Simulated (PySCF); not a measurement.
**Run report: C$_{3}$H$_{4}$BF$_{4}$N, NMR shielding calculation**

C$_{3}$H$_{4}$BF$_{4}$N, SMILES F[BH2-][N+]#CCC(F)(F)F, computed with GIAO X3LYP/6-311G** NMR shielding, non-relativistic, gas phase (PySCF 2.14.0).

The geometry comes from this level: GFN2-xTB. It belongs to a series of runs on one base structure; here: X3LYP/6-311G**; grid level 4. Figures and captions count atoms from 1; the log counts them from 0 in places.

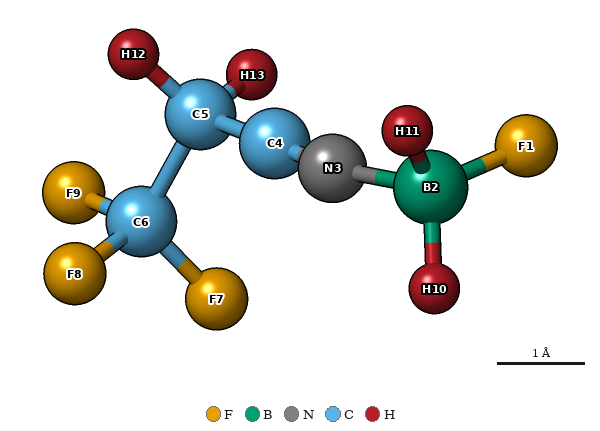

**Figure 1.** The structure as given in the input (ball-and-stick view, seen at a tilt; atoms are numbered from 1 in the order of the input). Bond lengths as drawn: B–F 1.39 Å, B–H 1.19 Å, B–N 1.51 Å, C–C 1.44 to 1.53 Å, C–F 1.33 to 1.34 Å, C–H 1.10 Å and C–N 1.15 Å.

## Summary

- outcome: converged
- total energy: −595.686411 hartree
- HOMO: −7.31 eV
- LUMO: −1.62 eV
- dipole moment: 6.75 D
- isotropic shielding, F: 242.7 to 417.8 ppm
- isotropic shielding, B: 113.1 ppm
- isotropic shielding, N: 20.0 ppm
- isotropic shielding, C: 55.2 to 157.8 ppm
- isotropic shielding, H: 28.6 to 28.7 ppm
- hardware: 1 CPU thread, shared host
- wall time: 51 s
- peak memory: 0.81 GiB

## Remarks

Settings noted for this run: X3LYP/6-311G**; grid level 4.

## Input
```
{"job": {"kind": "nmr", "xc": "X3LYP", "basis": "6-311G**", "pop": true, "grid": 4}, "charge": 0, "multiplicity": 1}
F      3.037349     1.268157    -0.014349
B      2.766283    -0.065145    -0.302644
N      1.272495    -0.184368    -0.080551
C      0.165680    -0.014771     0.171099
C     -1.227261     0.169740     0.466055
C     -2.101748    -0.115162    -0.761260
F     -1.806890     0.679904    -1.788580
F     -1.976576    -1.376578    -1.179669
F     -3.392650     0.076603    -0.468555
H      2.936073    -0.331540    -1.448765
H      3.257793    -0.811786     0.482774
H     -1.541188    -0.502400     1.271996
H     -1.393750     1.207832     0.773473
```

The first line tells a small driver script what to run in PySCF; the rest is the geometry in Å.

Launched with:
```bash
OMP_NUM_THREADS=1 python <driver script> task.json out
```

## The program's output
```
coarse grid: 12232 points
cycle   1  E = -595.4229679706  dE =  1.495e+00  |g| = 1.178e+00  |ddm| = 3.013e+00
cycle   2  E = -594.7102887647  dE =  7.127e-01  |g| = 2.325e+00  |ddm| = 2.409e+00
cycle   3  E = -595.6548491950  dE = -9.446e-01  |g| = 3.111e-01  |ddm| = 1.794e+00
cycle   4  E = -595.6675341077  dE = -1.268e-02  |g| = 1.942e-01  |ddm| = 2.506e-01
cycle   5  E = -595.6742703558  dE = -6.736e-03  |g| = 6.786e-02  |ddm| = 1.086e-01
cycle   6  E = -595.6750856064  dE = -8.153e-04  |g| = 1.154e-02  |ddm| = 4.331e-02
cycle   7  E = -595.6751093237  dE = -2.372e-05  |g| = 3.707e-03  |ddm| = 8.429e-03
cycle   8  E = -595.6751116869  dE = -2.363e-06  |g| = 6.310e-04  |ddm| = 2.955e-03
final grid: 319984 points
cycle   9  E = -595.6864024503  dE = -5.771e-05  |g| = 7.211e-03  |ddm| = 2.353e-02
cycle  10  E = -595.6863941211  dE =  8.329e-06  |g| = 1.014e-02  |ddm| = 1.060e-02
cycle  11  E = -595.6864102940  dE = -1.617e-05  |g| = 1.938e-03  |ddm| = 6.406e-03
cycle  12  E = -595.6864109042  dE = -6.102e-07  |g| = 8.244e-04  |ddm| = 1.240e-03
cycle  13  E = -595.6864110347  dE = -1.305e-07  |g| = 1.723e-04  |ddm| = 4.453e-04
cycle  14  E = -595.6864110412  dE = -6.538e-09  |g| = 2.620e-05  |ddm| = 1.241e-04
cycle  15  E = -595.6864110414  dE = -1.319e-10  |g| = 6.812e-06  |ddm| = 2.577e-05
```

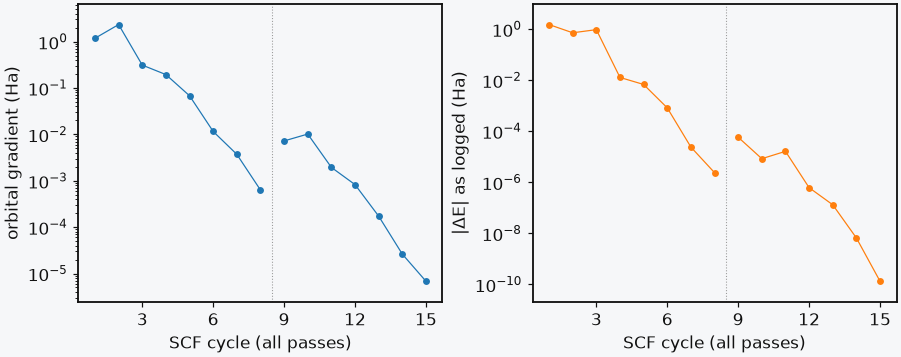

**Figure 2.** Convergence of the self-consistent field: orbital gradient and size of the energy change against the SCF cycle. The dotted line marks the change from a coarse to the final integration grid. The first 8 cycles use a coarse grid, the final grid takes over at cycle 9, and the field converges after 15 cycles in all.

```
converged SCF energy = -595.6864110414

GIAO shielding tensors (ppm)
atom      isotropic    diamagn.    paramagn.     s11        s22        s33       span
  0 F      417.830     466.693     -48.862    344.287    352.032    557.172    212.885
  1 B      113.147     191.835     -78.688    101.207    107.414    130.821     29.614
  2 N       19.954     326.640    -306.686   -151.477   -119.571    330.911    482.388
  3 C       64.222     269.479    -205.257    -17.201    -11.093    220.961    238.161
  4 C      157.755     246.108     -88.353    141.971    151.649    179.643     37.672
  5 C       55.180     247.332    -192.152     50.445     56.655     58.441      7.996
  6 F      245.369     472.427    -227.057    166.606    242.804    326.699    160.093
  7 F      243.892     472.143    -228.251    164.232    239.722    327.722    163.490
  8 F      242.669     464.055    -221.386    161.795    232.670    333.541    171.745
  9 H       28.686      31.398      -2.712     25.802     29.288     30.969      5.167
 10 H       28.686      30.979      -2.293     25.686     29.171     31.200      5.514
 11 H       28.712      28.211       0.501     24.462     28.254     33.419      8.956
 12 H       28.624      28.280       0.344     24.577     28.315     32.982      8.405
```

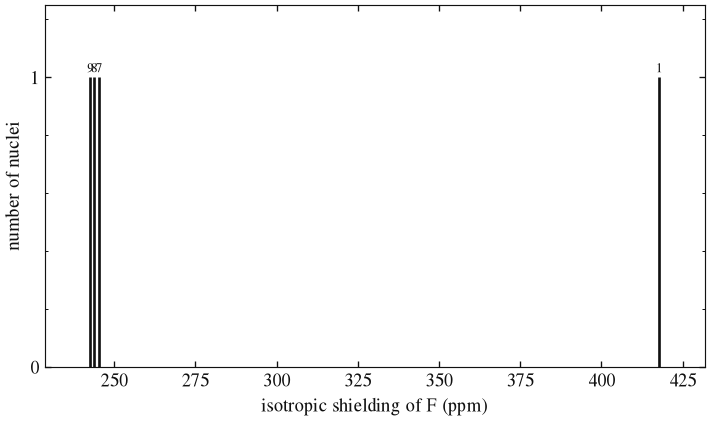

**Figure 3.** Isotropic shieldings of the fluorine nuclei in this fixed geometry, labelled by atom number; shielding grows to the right, so chemical shift grows to the left. The least shielded is F9 (242.7 ppm), the most shielded F1 (417.8 ppm).

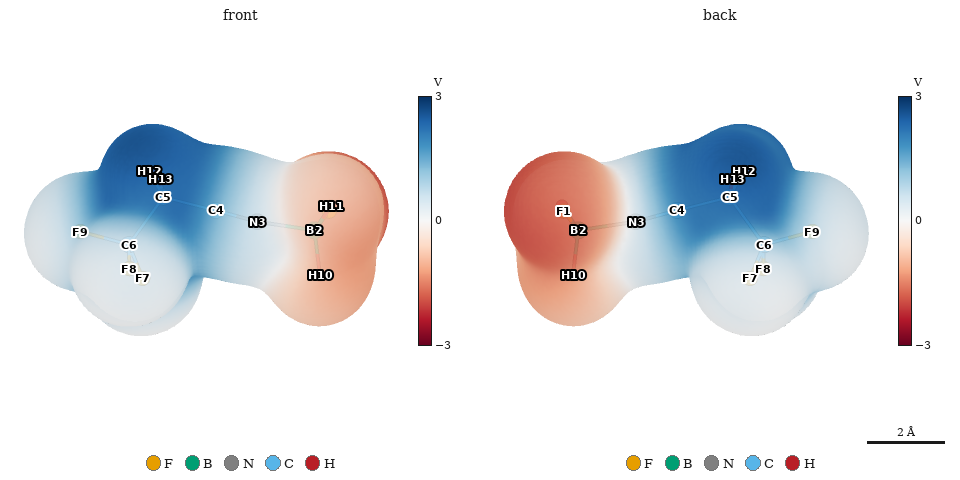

**Figure 4.** The molecular electrostatic potential painted on the density surface at 0.002 e/bohr³, seen face on and from behind; the colour scale runs from red (negative) to blue (positive). Its dipole moment is 6.75 D.

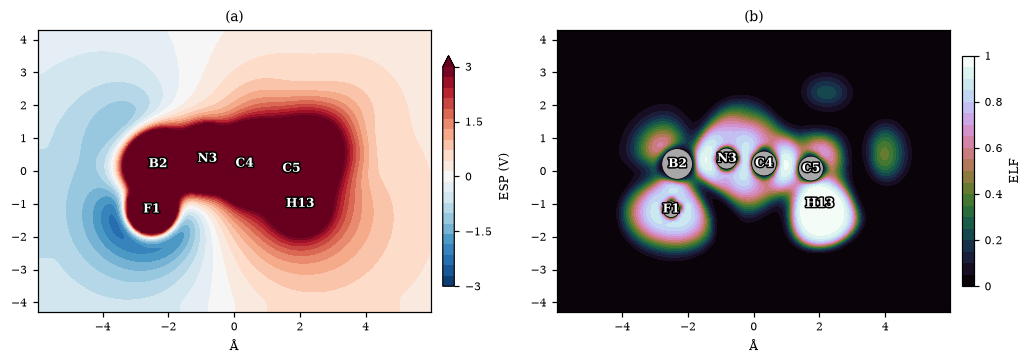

**Figure 5.** (a) electrostatic potential; (b) electron localisation function on the plane of atoms F1, B2 and N3. Grey discs, where drawn, cover atomic cores. The section cuts through F, B, N, C and H sites. C–N (1.15 Å): the ELF peaks at about 0.90 between the atoms; a multiple bond by its length, whose ELF region spreads away from the axis. B–F (1.39 Å): the ELF peaks at about 0.85 between the atoms (a shared but strongly polarised pair). C–C (1.44 Å): the ELF peaks at about 0.95 between the atoms, as expected for localised, shared-pair bonding. B–N (1.51 Å): the ELF peaks at about 0.95 between the atoms, which marks a shared but strongly polarised pair. C–H (1.10 Å): the ELF climbs to about 1 towards the hydrogen, as it does in any bond to H; a covalent bond by its length.

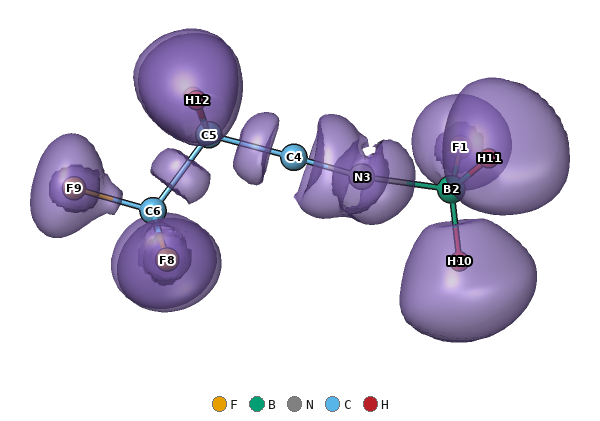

**Figure 6.** Isosurface of the ELF at 0.75 (purple), seen face on. Core shells and regions of very low density are left out. Along the contacts the grid gives the following. C–N (1.15 Å): the ELF peaks at about 0.90 between the atoms (a multiple bond by its length, whose ELF region spreads away from the axis).

Hardware: one thread of Arm Neoverse V1. The machine was shared with other jobs.
